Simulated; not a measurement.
**Cl2H2Si···CH4O: density, localisation and related maps**

```xyz
11

Si    0.3610   -1.4128   -1.0203
H     1.7679   -1.3160   -0.6052
Cl    0.2978   -2.8615   -2.4818
Cl   -0.7929   -2.1025    0.5375
H    -0.2505   -0.2163   -1.6187
H     0.7249    0.2504    1.5406
O     0.6592    0.7103    0.6995
C    -0.4705    1.5616    0.7433
H    -0.5264    2.0673   -0.2204
H    -1.3978    0.9996    0.8984
H    -0.3727    2.3198    1.5268
```

The reactant side of a reaction path; geometry: PBE0-D4/def2-TZVP.

Theory: RKS PBE0-D4/def2-TZVPP.

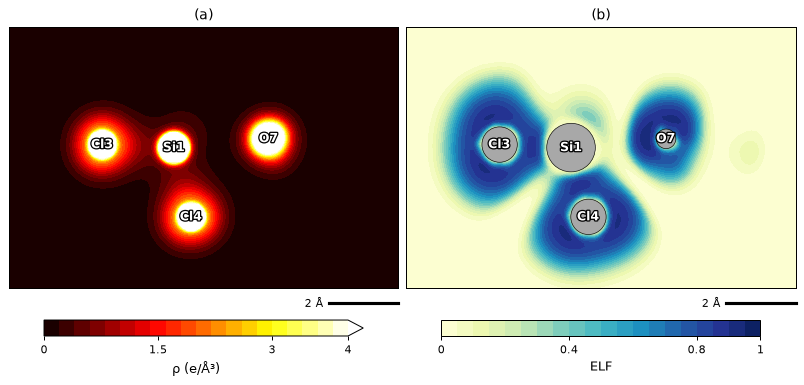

Figure 1. (a) total electron density; (b) ELF on the plane of atoms Cl3, Si1 and Cl4. Grey discs cover the atomic cores in the ELF map.

Question: What do the fields say about this system?

Answer: The plane passes through Si, Cl and O nuclei.
Si1···O7 (2.75 Å): the density falls to about 0.12 e/Å³ on the way; the ELF is about 0.10 at the midpoint.
Si–Cl (2.06 Å): ρ is about 0.91 e/Å³ halfway; the ELF peaks at about 0.90 between the atoms (a polar covalent bond).
The ELF also peaks beside Cl4, Cl3 and O7, away from the bonds: lone-pair regions.

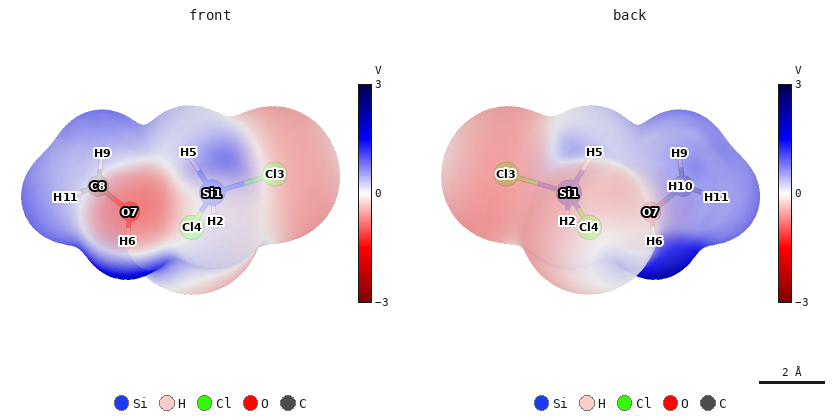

Figure 2. The molecular electrostatic potential painted on the density surface at 0.001 e/bohr³, seen from the front and from behind; red is negative and blue positive.

Question: Which sites attract a positive test charge, and which a negative one?

Answer: A positive charge is drawn to the negative regions and a negative charge to the positive ones. The most negative region (about −0.8 V) lies over O7, the most positive (about +2.0 V) over H6.

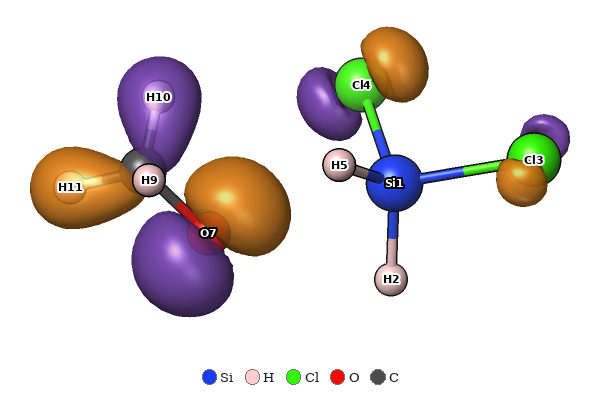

Figure 3. The HOMO at ±0.15 Å⁻³ᐟ² (orange and purple are the two phases), seen from one side.

Question: Describe this orbital and give its energy.

Answer: Its weight (Hirshfeld) is mainly on O7 (about 55 %), C8 (about 10 %), Cl4 (about 10 %) and H10 (about 5 %). Its energy is −8.51 eV.

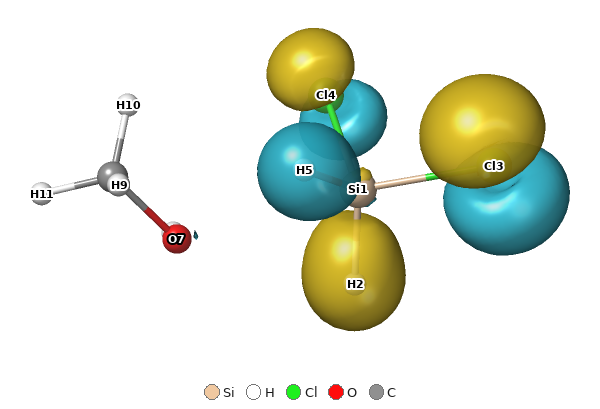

Figure 4. The HOMO−1 at ±0.15 Å⁻³ᐟ² (yellow and cyan are the two phases), seen from one side.

Question: What is the character of this orbital?

Answer: Its weight (Hirshfeld) is mainly on Cl3 (about 45 %), Si1 (about 15 %), Cl4 (about 15 %), H2 (about 10 %) and H5 (about 10 %). Its energy is −8.77 eV.

Run time: the PBE0-D4/def2-TZVPP run behind this (11 atoms in its input) needed 1.4 s of wall time on 8 threads of Intel Xeon 6975P-C. The command was `dft run in.yaml --threads 8 --pin off --events-out ev --progress --plain --max-ram 19148MiB`. The host was shared, and the program was a development build.
